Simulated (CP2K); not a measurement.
# Isothiazole: bond lengths and angles

Isothiazole (C₃H₃NS), its geometry optimised with PBE in CP2K. Hydrogen atoms carry no label.

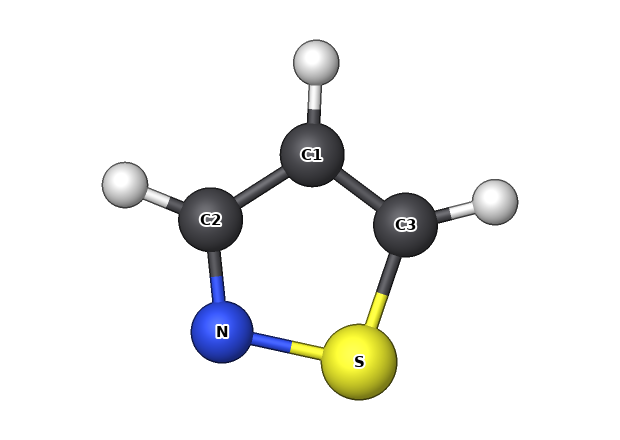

All atoms other than hydrogen lie in one plane, to within 0.01 Å. Among the bonds without hydrogen the shortest is a C–N bond with 1.334 Å, the longest an S–C bond with 1.707 Å.

| bond | length (Å) |
| --- | --- |
| C1–C2 | 1.419 |
| C1–C3 | 1.381 |
| C2–N | 1.334 |
| N–S | 1.653 |
| S–C3 | 1.707 |

| angle | degrees |
| --- | --- |
| C2–C1–C3 | 110.3 |
| C1–C2–N | 116.7 |
| C2–N–S | 108.4 |
| N–S–C3 | 96.1 |
| C1–C3–S | 108.5 |

Run time: 90 s on 2 threads of Arm Neoverse V2, shared host (CP2K, relaxation, PBE, C3H3NS, 8 atoms, basis TZV2P-MOLOPT).
